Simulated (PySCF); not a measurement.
# NMR shielding calculation of CH₂F₃N

CH₂F₃N, SMILES NC(F)(F)F, computed with GIAO PBE0/pcSseg-1 NMR shielding, non-relativistic, IEF-PCM acetonitrile (PySCF 2.14.0).

The geometry comes from this level: GFN2-xTB. Figures and captions count atoms from 1; the log counts them from 0 in places.

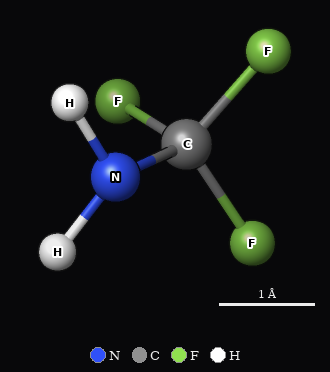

Fig. 1: The structure as given in the input (ball-and-stick view, seen at a tilt). Bond lengths as drawn: C–F 1.33 to 1.37 Å, C–N 1.38 Å and H–N 1.01 Å.

The input
```
{"job": {"xc": "PBE0", "basis": "pcSseg-1", "solvent": "acetonitrile", "kind": "nmr", "pop": true}, "charge": 0, "multiplicity": 1}
N      0.828651     0.095175    -0.358072
C     -0.494872    -0.023439     0.020753
F     -1.181134     1.090587    -0.242978
F     -0.699831    -0.261164     1.354249
F     -1.095400    -1.035562    -0.608904
H      1.289753     0.896513     0.047062
H      1.356167    -0.757206    -0.239186
```

The first line tells a small driver script what to run in PySCF; the rest is the geometry in Å.

Run on 1 CPU thread, shared host.

Command:
```bash
OMP_NUM_THREADS=1 python <driver script> task.json out
```

Output
```
coarse grid: 6648 points
cycle   1  E = -393.0227783984  dE =  8.038e-01  |g| = 8.956e-01  |ddm| = 2.178e+00
cycle   2  E = -392.9152736124  dE =  1.075e-01  |g| = 1.266e+00  |ddm| = 9.364e-01
cycle   3  E = -393.1555949762  dE = -2.403e-01  |g| = 4.744e-02  |ddm| = 5.457e-01
cycle   4  E = -393.1557811606  dE = -1.862e-04  |g| = 3.519e-02  |ddm| = 4.288e-02
cycle   5  E = -393.1560033028  dE = -2.221e-04  |g| = 3.460e-03  |ddm| = 1.999e-02
cycle   6  E = -393.1560053202  dE = -2.017e-06  |g| = 9.817e-04  |ddm| = 2.373e-03
final grid: 67760 points
cycle   7  E = -393.2019129071  dE = -3.365e-05  |g| = 7.160e-03  |ddm| = 1.290e-02
cycle   8  E = -393.2019054868  dE =  7.420e-06  |g| = 1.003e-02  |ddm| = 8.735e-03
cycle   9  E = -393.2019220927  dE = -1.661e-05  |g| = 4.187e-04  |ddm| = 4.858e-03
cycle  10  E = -393.2019221164  dE = -2.369e-08  |g| = 1.972e-04  |ddm| = 3.380e-04
cycle  11  E = -393.2019221220  dE = -5.557e-09  |g| = 5.151e-05  |ddm| = 1.141e-04
cycle  12  E = -393.2019221224  dE = -4.023e-10  |g| = 1.054e-05  |ddm| = 3.057e-05
```

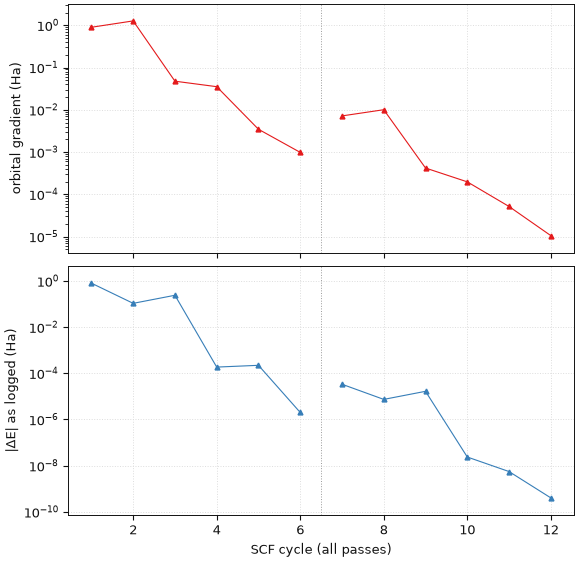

Fig. 2: Convergence of the self-consistent field: orbital gradient and size of the energy change against the SCF cycle. The dotted line marks the change from a coarse to the final integration grid. The first 6 cycles use a coarse grid, the final grid takes over at cycle 7, and the field converges after 12 cycles in all.

```
converged SCF energy = -393.2019221224

GIAO shielding tensors (ppm)
atom      isotropic    diamagn.    paramagn.     s11        s22        s33       span
  0 N      203.358     320.832    -117.474    174.459    180.016    255.599     81.140
  1 C       53.139     234.511    -181.372     37.025     55.377     67.015     29.990
  2 F      255.233     472.085    -216.852    174.806    238.983    351.911    177.104
  3 F      228.528     474.666    -246.138    138.020    192.159    355.406    217.387
  4 F      255.275     472.084    -216.809    174.878    239.020    351.926    177.048
  5 H       28.479      29.820      -1.341     22.630     24.803     38.002     15.372
  6 H       28.476      29.818      -1.342     22.628     24.801     37.999     15.371
```

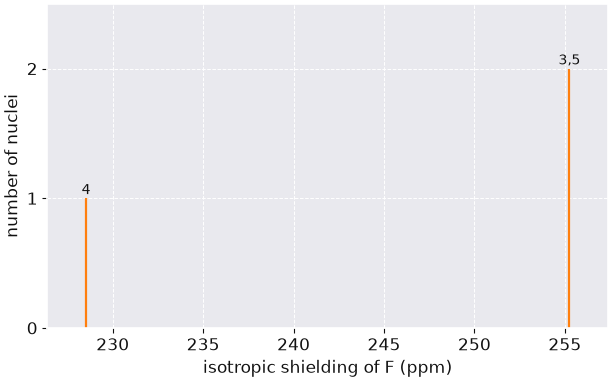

Fig. 3: Isotropic shieldings of the fluorine nuclei in this fixed geometry, labelled by atom number; shielding grows to the right, so chemical shift grows to the left. The least shielded is F4 (228.5 ppm), the most shielded F5 (255.3 ppm).

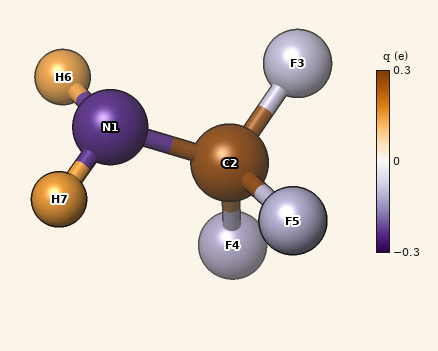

Fig. 4: Hirshfeld charges, as the colour of each atom (ball-and-stick view, seen at a tilt; atoms are numbered from 1 in the order of the input). By element: N −0.24, C +0.29, F −0.15 to −0.11 and H +0.15 e.

Key numbers

```tsv
quantity	value
outcome	converged
total energy	−393.201922 hartree
HOMO	−8.56 eV
LUMO	2.04 eV
dipole moment	3.23 D
isotropic shielding, N	203.4 ppm
isotropic shielding, C	53.1 ppm
isotropic shielding, F	228.5 to 255.3 ppm
isotropic shielding, H	28.5 ppm
wall time	4 s
peak memory	0.44 GiB
```

Hardware used: one thread of Arm Neoverse V2. The machine was shared with other jobs.
